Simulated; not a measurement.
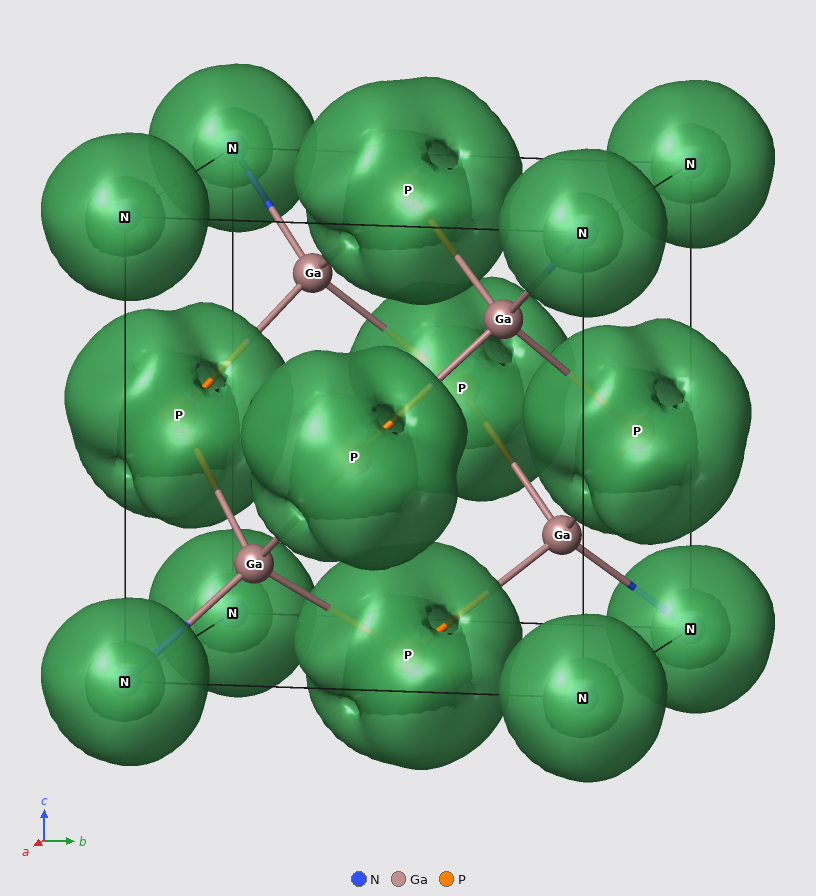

Figure. Ga$_{4}$P$_{3}$N. Isosurface of the electron localisation function at 0.7 (green), seen slightly off an axis. Core shells and regions of very low density are left out. Sticks mark near contacts.

Space group P-43m; started from the ordered alloy on zincblende lattice prototype, which need not be the ambient phase.

All numbers below come from DFT, r2SCAN, plane waves, PAW.

Q: Where are the electrons localised?

A: At this value the surface marks out three regions on P in which the atom's valence shell and bonds are merged and one region wrapped around N (its valence shell), counted in one cell of 8 atoms. Regions shared between cells count once.

Values along some short contacts:
Ga–N (2.06 Å): the ELF peaks at about 0.85 in the valence shell of N, 0.7 Å from its nucleus, and is about 0.50 at the midpoint. Ga–P (2.33 Å): the ELF peaks at about 0.90 in the valence shell of P, 0.9 Å from its nucleus, and is about 0.80 at the midpoint.

Timing: the r2SCAN relaxation behind this (8 atoms in its input) took 19 s of wall time on 2 threads of AMD EPYC 7R13 (Zen 3), with a peak memory of 0.84 GiB. The host was shared, so the time is rough. The program was a development build.
